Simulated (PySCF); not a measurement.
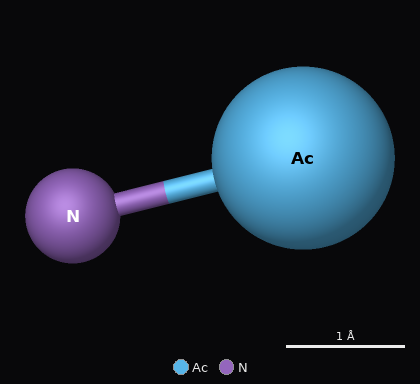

A diatomic species, drawn at its PBE/ANO-RCC-VDZP (UKS) bond length. The species is neutral and a spin triplet. Singly occupied orbitals: σ↑↑. Program: PySCF 2.14.0; spin-free X2C-1e, Gaussian nucleus.

Give the equilibrium distance, the harmonic wavenumber and the dissociation energy to ground-configuration atoms with HF/ANO-RCC-VDZP (UHF); MP2/ANO-RCC-VDZP (UHF); PBE/ANO-RCC-VDZP (UKS); PBE0/ANO-RCC-VDZP (UKS); SCS-MP2/ANO-RCC-VDZP (UHF).

The species is AcN.

```tsv
level	r_e (Å)	ω_e (cm⁻¹)	D_e (eV)
HF/ANO-RCC-VDZP (UHF)	2.038	732	0.80
MP2/ANO-RCC-VDZP (UHF)	2.021	815	3.29
PBE/ANO-RCC-VDZP (UKS)	2.032	718	4.16
PBE0/ANO-RCC-VDZP (UKS)	2.015	751	3.66
SCS-MP2/ANO-RCC-VDZP (UHF)	2.027	823	3.15
```
